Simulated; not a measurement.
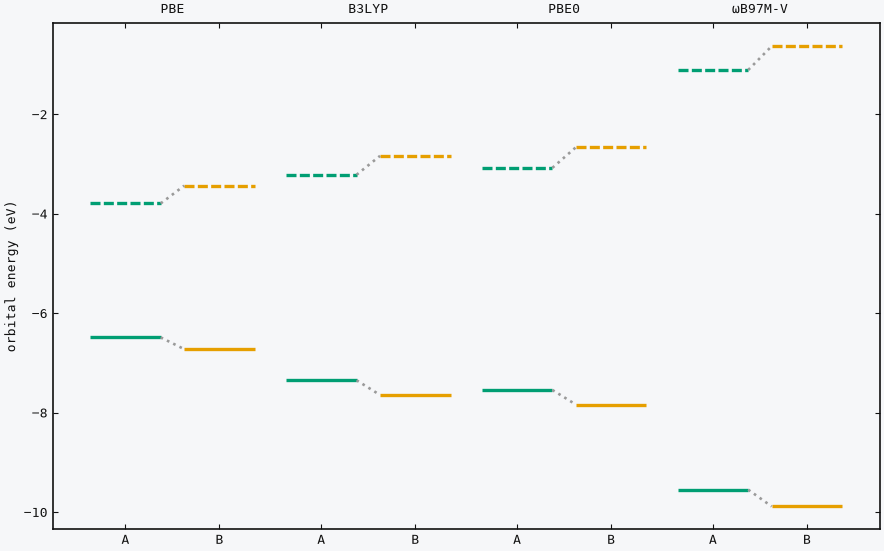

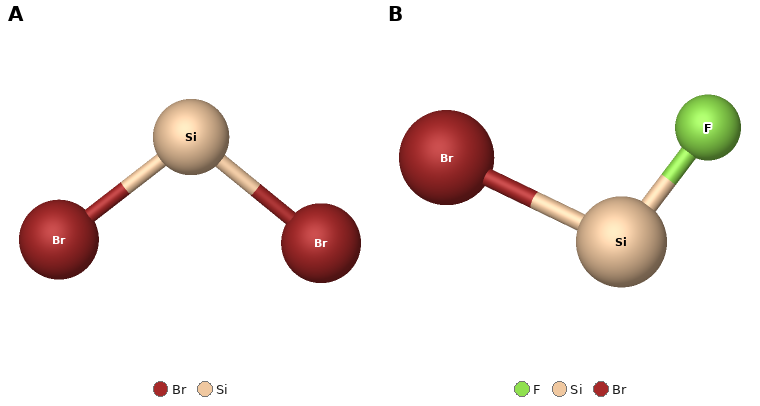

One change: A, SiBr₂ (SMILES Br[Si]Br), becomes B, SiBrF (SMILES F[Si]Br). Br on Si is replaced by F. HOMO (solid) and LUMO (dashed) computed in def2-TZVPP at PBE0-D4/def2-TZVP geometries, both minima by their frequencies, gas phase.

> What does the change do to HOMO and LUMO?

PBE: the HOMO falls by 0.24 eV, the LUMO rises by 0.36 eV, and the separation goes from 2.69 to 3.29 eV. B3LYP: the HOMO falls by 0.30 eV, the LUMO rises by 0.38 eV, and the separation goes from 4.13 to 4.81 eV. PBE0: the HOMO falls by 0.29 eV, the LUMO rises by 0.41 eV, and the separation goes from 4.47 to 5.17 eV. ωB97M-V: the HOMO falls by 0.34 eV, the LUMO rises by 0.48 eV, and the separation goes from 8.44 to 9.26 eV.

> Do the functionals agree on the effect?

They agree on the direction for both levels; the HOMO shift lies between −0.34 and −0.24 eV and the LUMO shift between 0.36 and 0.48 eV, while the separations themselves differ by up to 6.0 eV between functionals.
